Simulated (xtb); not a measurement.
## Run report: C₃H₁₁PSi, energy and gradient calculation

The run: energy and gradient calculation of C₃H₁₁PSi, SMILES C[SiH2]P(C)C. Method and program: GFN1-xTB (xtb 6.7.1).

The geometry comes from this level: GFN2-xTB.

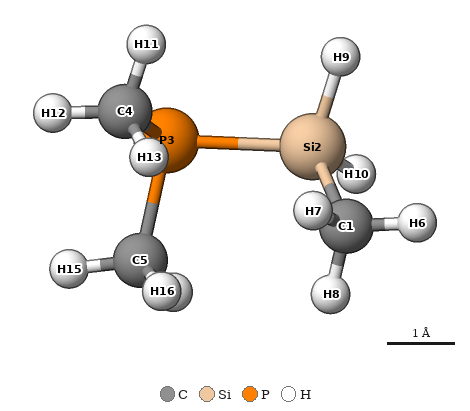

Figure 1. The structure (ball-and-stick view, seen at a tilt; atoms are numbered from 1 in the order of the input). Bond lengths as drawn: C–H 1.09 Å, C–P 1.85 Å, C–Si 1.91 Å, H–Si 1.47 Å and P–Si 2.25 Å.

Input file (geom.xyz):
```
16
start
C      0.20801     1.64138    -1.26306
Si     0.82052     1.25004     0.50200
P      0.15029    -0.72634     1.34502
C      0.78851    -1.85329     0.01927
C     -1.62982    -0.69027     0.83056
H      0.61498     2.58517    -1.61256
H      0.50891     0.87335    -1.97114
H     -0.87547     1.71912    -1.29900
H      2.28832     1.23994     0.50354
H      0.32542     2.28583     1.41589
H      1.87571    -1.84572     0.04771
H      0.44319    -2.86639     0.22146
H      0.44509    -1.54980    -0.96831
H     -2.13640     0.10140     1.37803
H     -2.09198    -1.64179     1.09053
H     -1.73527    -0.52263    -0.23996
```

Run as:
```bash
xtb geom.xyz --grad --gfn 1 --uhf 0 > xtb.out 2> xtb.err
```

What the program printed:
```
* xtb version 6.7.1
   ID    Z sym.   atoms
    1    6 C      1, 4, 5
    2   14 Si     2
    3   15 P      3
    4    1 H      6-16

           -------------------------------------------------
          |                Calculation Setup                |
           -------------------------------------------------

          program call               : xtb geom.xyz --grad --gfn 1 --uhf 0
          coordinate file            : geom.xyz
          omp threads                :                     1

           -------------------------------------------------
          |                 G F N 1 - x T B                 |
           -------------------------------------------------

      * Hamiltonian:
        H0-scaling (s, p, d)           1.850000    2.250000    2.000000
        zeta-weighting                 0.000000
      * Dispersion:
        s8                             2.400000
        a1                             0.630000
        a2                             5.000000
        s9                             0.000000
      * Repulsion:
        kExp                           1.500000
        rExp                           1.000000
      * Coulomb:
        alpha                          2.000000
        third order                    atomic
        anisotropic                    false
      * Halogen bond correction:
        rad-scale                      1.300000
        damping                        0.440000

          ...................................................
          :                      SETUP                      :
          :.................................................:
          :  # basis functions                  54          :
          :  # atomic orbitals                  52          :
          :  # shells                           34          :
          :  # electrons                        32          :
          :  # halogen bonds                     0          :
          :  max. iterations                   250          :
          :  Hamiltonian                  GFN1-xTB          :
          :  restarted?                      false          :
          :  GBSA solvation                  false          :
          :  PC potential                    false          :
          :  electronic temp.          300.0000000     K    :
          :  accuracy                    1.0000000          :
          :  -> integral cutoff          0.2500000E+02      :
          :  -> integral neglect         0.1000000E-07      :
          :  -> SCF convergence          0.1000000E-05 Eh   :
          :  -> wf. convergence          0.2000000E-04 e    :
          :  Broyden damping             0.4000000          :
          :  net charge                          0          :
          :  unpaired electrons                  0          :
          ...................................................

 iter      E             dE          RMSdq      gap      omega  full diag
   1    -16.9143742 -0.169144E+02  0.696E+00    4.30       0.0  T
   2    -16.9212390 -0.686487E-02  0.422E+00    4.57       1.0  T
   3    -16.6226650  0.298574E+00  0.298E+00    3.45       1.0  T
   4    -16.9502248 -0.327560E+00  0.528E-01    4.35       1.0  T
   5    -16.9556828 -0.545804E-02  0.146E-01    4.44       1.0  T
   6    -16.9563867 -0.703921E-03  0.335E-02    4.43       1.0  T
   7    -16.9564159 -0.292177E-04  0.105E-02    4.42       2.4  T
   8    -16.9564187 -0.279361E-05  0.501E-03    4.42       5.0  T
   9    -16.9564195 -0.760692E-06  0.623E-04    4.42      40.1  T
  10    -16.9564195 -0.113089E-07  0.144E-04    4.42     173.3  T
  11    -16.9564195 -0.734811E-09  0.432E-05    4.42     578.9  T

   *** convergence criteria satisfied after 11 iterations ***

         #    Occupation            Energy/Eh            Energy/eV
      -------------------------------------------------------------
         1        2.0000           -0.7373173             -20.0634
       ...           ...                  ...                  ...
        10        2.0000           -0.5113911             -13.9157
        11        2.0000           -0.5088016             -13.8452
        12        2.0000           -0.4679641             -12.7340
        13        2.0000           -0.4569310             -12.4337
        14        2.0000           -0.4482120             -12.1965
        15        2.0000           -0.4368903             -11.8884
        16        2.0000           -0.3808186             -10.3626 (HOMO)
        17                         -0.2182673              -5.9394 (LUMO)
        18                         -0.2093762              -5.6974
        19                         -0.1749922              -4.7618
        20                         -0.1416522              -3.8546
        21                         -0.1358614              -3.6970
       ...                                ...                  ...
        52                          1.4551613              39.5970
      -------------------------------------------------------------
                  HL-Gap            0.1625513 Eh            4.4232 eV
             Fermi-level           -0.2995430 Eh           -8.1510 eV

 SCC (total)                   0 d,  0 h,  0 min,  0.018 sec
 SCC setup                      ...        0 min,  0.000 sec (  0.961%)
 Dispersion                     ...        0 min,  0.000 sec (  0.375%)
 classical contributions        ...        0 min,  0.000 sec (  0.255%)
 integral evaluation            ...        0 min,  0.004 sec ( 22.614%)
 iterations                     ...        0 min,  0.005 sec ( 24.649%)
 molecular gradient             ...        0 min,  0.009 sec ( 49.860%)
 printout                       ...        0 min,  0.000 sec (  1.163%)

         :::::::::::::::::::::::::::::::::::::::::::::::::::::
         ::                     SUMMARY                     ::
         :::::::::::::::::::::::::::::::::::::::::::::::::::::
         :: total energy             -16.756762523251 Eh    ::
         :: gradient norm              0.027830937286 Eh/a0 ::
         :: HOMO-LUMO gap              4.423244894023 eV    ::
         ::.................................................::
         :: SCC energy               -16.956419495278 Eh    ::
         :: -> electrostatic           0.002824081414 Eh    ::
         :: repulsion energy           0.206501939008 Eh    ::
         :: dispersion energy         -0.006844966980 Eh    ::
         :: halogen bond corr.         0.000000000000 Eh    ::
         :: add. restraining           0.000000000000 Eh    ::
         :: total charge               0.000000000000 e     ::
         :::::::::::::::::::::::::::::::::::::::::::::::::::::

           -------------------------------------------------
          |                Property Printout                |
           -------------------------------------------------

    * Orbital Energies and Occupations

         #    Occupation            Energy/Eh            Energy/eV
      -------------------------------------------------------------
         1        2.0000           -0.7373173             -20.0634
       ...           ...                  ...                  ...
         4        2.0000           -0.6134431             -16.6926
         5        2.0000           -0.5887053             -16.0195
         6        2.0000           -0.5310202             -14.4498
         7        2.0000           -0.5249781             -14.2854
         8        2.0000           -0.5188467             -14.1185
         9        2.0000           -0.5157442             -14.0341
        10        2.0000           -0.5113911             -13.9157
        11        2.0000           -0.5088016             -13.8452
        12        2.0000           -0.4679641             -12.7340
        13        2.0000           -0.4569310             -12.4337
        14        2.0000           -0.4482120             -12.1965
        15        2.0000           -0.4368903             -11.8884
        16        2.0000           -0.3808186             -10.3626 (HOMO)
        17                         -0.2182673              -5.9394 (LUMO)
        18                         -0.2093762              -5.6974
        19                         -0.1749922              -4.7618
        20                         -0.1416522              -3.8546
        21                         -0.1358614              -3.6970
        22                         -0.1187511              -3.2314
        23                         -0.1093086              -2.9744
        24                         -0.1025417              -2.7903
        25                         -0.0892438              -2.4284
        26                         -0.0654256              -1.7803
        27                         -0.0646140              -1.7582
       ...                                ...                  ...
        52                          1.4551613              39.5970
      -------------------------------------------------------------
                  HL-Gap            0.1625513 Eh            4.4232 eV
             Fermi-level           -0.2995430 Eh           -8.1510 eV

  Mulliken/CM5 charges         n(s)   n(p)   n(d)
     1C    -0.19859 -0.31208   1.006  3.193  0.000
     2Si    0.19260 -0.03559   1.292  1.930  0.586
     3P    -0.01378 -0.11216   1.767  3.136  0.110
     4C    -0.10487 -0.21851   1.007  3.098  0.000
     5C    -0.10484 -0.21850   1.007  3.097  0.000
     6H     0.05568  0.11035   0.944  0.000  0.000
     7H     0.05334  0.10808   0.947  0.000  0.000
     8H     0.05379  0.10859   0.946  0.000  0.000
     9H    -0.07111  0.01428   1.071  0.000  0.000
    10H    -0.07140  0.01407   1.071  0.000  0.000
    11H     0.03730  0.09282   0.963  0.000  0.000
    12H     0.03285  0.08762   0.967  0.000  0.000
    13H     0.03446  0.09025   0.966  0.000  0.000
    14H     0.03708  0.09263   0.963  0.000  0.000
    15H     0.03274  0.08749   0.967  0.000  0.000
    16H     0.03476  0.09065   0.965  0.000  0.000

Wiberg/Mayer (AO) data.
largest (>0.10) Wiberg bond orders for each atom

 ---------------------------------------------------------------------------
     #   Z sym  total        # sym  WBO       # sym  WBO       # sym  WBO
 ---------------------------------------------------------------------------
     1   6 C    3.952 --     2 Si   1.059     6 H    0.939     7 H    0.938
                             8 H    0.938
     2  14 Si   4.332 --     3 P    1.104     1 C    1.059    10 H    0.927
                             9 H    0.926
     3  15 P    3.225 --     2 Si   1.104     5 C    0.974     4 C    0.974
     4   6 C    3.996 --    12 H    0.977    13 H    0.976    11 H    0.975
                             3 P    0.974
     5   6 C    3.996 --    15 H    0.977    16 H    0.976    14 H    0.975
                             3 P    0.974
     6   1 H    0.998 --     1 C    0.939
     7   1 H    0.999 --     1 C    0.938
     8   1 H    0.999 --     1 C    0.938
     9   1 H    0.990 --     2 Si   0.926
    10   1 H    0.990 --     2 Si   0.927
    11   1 H    1.004 --     4 C    0.975
    12   1 H    1.012 --     4 C    0.977
    13   1 H    1.001 --     4 C    0.976
    14   1 H    1.004 --     5 C    0.975
    15   1 H    1.012 --     5 C    0.977
    16   1 H    1.001 --     5 C    0.976
 ---------------------------------------------------------------------------

Topologies differ in total number of bonds
Writing topology from bond orders to xtbtopo.mol

 dipole moment from electron density (au)
     X       Y       Z
  -0.3459  -0.0466  -0.8346  total (Debye):    2.299

           -------------------------------------------------
          | TOTAL ENERGY              -16.756762523251 Eh   |
          | GRADIENT NORM               0.027830937286 Eh/α |
          | HOMO-LUMO GAP               4.423244894023 eV   |
           -------------------------------------------------

------------------------------------------------------------------------
------------------------------------------------------------------------
 total:
 *  cpu-time:     0 d,  0 h,  0 min,  0.030 sec
 * ratio c/w:     1.000 speedup
 SCF:
 *  cpu-time:     0 d,  0 h,  0 min,  0.018 sec
 * ratio c/w:     1.000 speedup
```

Standard error:
```
normal termination of xtb
```

Results in brief:

```json
{"quantity": "outcome", "value": "converged"}
{"quantity": "electrons treated", "value": "32"}
{"quantity": "total energy", "value": "−16.756763 hartree"}
{"quantity": "dispersion energy", "value": "−0.006845 hartree"}
{"quantity": "basis functions", "value": "54"}
{"quantity": "largest force", "value": "0.781 eV/Å"}
{"quantity": "HOMO", "value": "−10.36 eV"}
{"quantity": "LUMO", "value": "−5.94 eV"}
{"quantity": "dipole moment", "value": "2.30 D"}
{"quantity": "hardware", "value": "1 thread of AMD EPYC (Zen 3), 64 GiB of memory available, shared host"}
{"quantity": "peak memory", "value": "0.071 GiB"}
```
